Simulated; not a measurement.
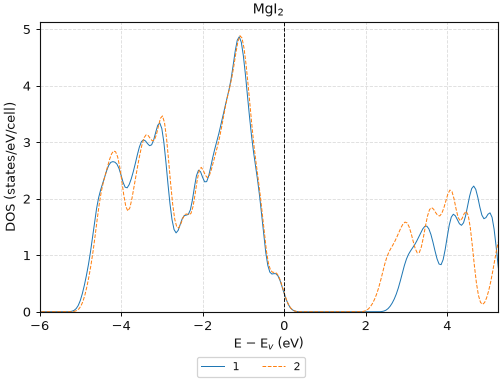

Total densities of states of MgI₂, space group R3m (No. 160), 3 atoms in the cell, 3R (MoS2) bulk type, epitaxial (xy) strain −5.1%, by two methods on the same cell. The curves are built from the levels of the k mesh with Gaussians 0.3 eV wide, which also blur the band edges. Each is counted from its own valence-band top.

Question: Which curve is which? The methods: PBE, r2SCAN.

Answer: 1 is r2SCAN; 2 is PBE. r2SCAN gives a gap of 2.71 eV and PBE gives a gap of 2.24 eV.

Settings. r2SCAN: DFT, r2SCAN, plane waves, PAW, no spin polarisation, 8×8×8 k mesh, 500 eV cutoff. PBE: DFT, PBE, plane waves, PAW, no spin polarisation, 8×8×8 k mesh, 420 eV cutoff, Fermi-Dirac smearing of 0.02 eV.

Spin-orbit coupling is left out, which matters for I.

Wall-clock times with 3 atoms in the input: PBE single point, 4.8 s; r2SCAN single point, 11 s. They ran on 4 threads of Arm Neoverse V1. This isn't a like-for-like benchmark. The hosts were shared with other jobs. The program was a development build.
